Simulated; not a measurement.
## (KF)2(MgS)1 [001] superlattice, started as rocksalt type, mode at Γ of 147.8i cm⁻¹, pattern of space group no. 107: energy from the parent against largest atomic shift, fitted and tested on a withheld row

System: (KF)2(MgS)1 [001] superlattice, started as rocksalt type, mode at Γ of 147.8i cm⁻¹, pattern of space group no. 107, 2 F, 2 K, 1 Mg and 1 S in the cell. Cell as run: a = 3.586, b = 3.586, c = 8.310 Å, angles 102.5, 77.5, 90.0°, 6 atoms. From the study “What (KF)2(MgS)1 [001] superlattice, started as rocksalt type distorts into”.

Method: DFT LDA, scalar-relativistic, plane waves, PAW. Settings shared by all rows: cutoff 420 eV, 8×8×8 k-mesh. Each path keeps the symmetry of its pattern, so a lower phase may lie along a pattern not tried. The starting cell was built on a prototype and not taken from a measurement, so the phase need not exist.

The table, with one value held back:

| largest atomic shift (Å) | energy from the parent (meV/atom) |
| --- | --- |
| 0 | 0.00 |
| 0.04 | -0.48 |
| 0.08 | -1.83 |
| 0.14 | -4.80 |
| 0.22 | ? |
| 0.32 | 7.55 |

**Question.** Choose a law, fit it, and give the withheld energy from the parent (largest atomic shift = 0.22 Å).

**Law.** Measured from the parent, where it is zero, the energy is expanded in even powers of the amplitude, as for a mode whose two signs are alike. In symbols, E = c2 u² + c4 u⁴ + c6 u⁶, with energy from the parent in meV/atom.

**Fit.** Least squares on 4 rows gives c2 = -304.845, c4 = 2907.34 and c6 = 7711.81.

| largest atomic shift (Å) | computed | fit | computed − fit |
| --- | --- | --- | --- |
| 0.04 | -0.48 | -0.480 | 0.000 |
| 0.08 | -1.83 | -1.830 | 0.000 |
| 0.14 | -4.80 | -4.800 | 0.000 |
| 0.32 | 7.55 | 7.550 | 0.000 |

The quadratic term is negative, so the parent is unstable along this mode; the fit's minimum lies at u = 0.211 Å, 7.13 meV/atom down.

**Prediction.** At largest atomic shift = 0.22 Å the law predicts -7.070 meV/atom. The computed value is -7.08 meV/atom, 0.010 below the prediction (0.1 % of it). The row lies between fitted rows, so this is an interpolation.

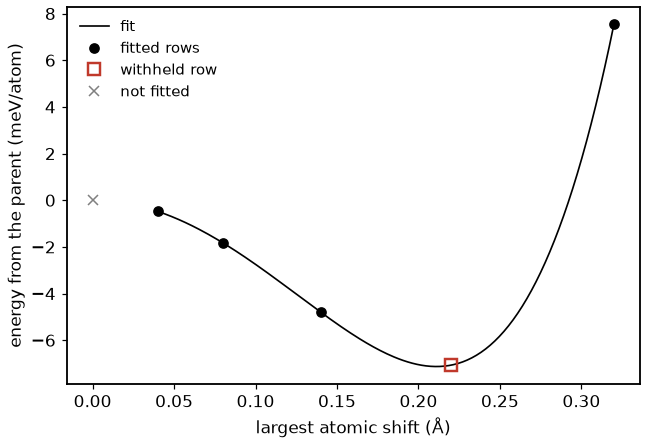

The rows, the fitted law and the withheld row.

Measured cost of this study's runs, whether or not they are used above (LDA, K2MgSF2, 6 atoms, cutoff 420 eV), all on 8 threads of Arm Neoverse N1, shared host:

| run | k-mesh | runs | wall time |
| --- | --- | --- | --- |
| SCF | 6×6×6 | 1 | 1.8 s |
| cell relaxation | 6×6×6 | 2 | 9.5 to 13 s each |
| cell relaxation | 8×8×8 | 1 | 8.4 s |
| DFPT phonons and Raman tensors | 8×8×8 | 1 | 35 min |
| SCF | 8×8×8 | 6 | 2.6 to 5.5 s each |

[Hosts, paths, dates, database ids (printed as entryN), source tags and the programs' standing remarks are cut or masked in the printed files.]
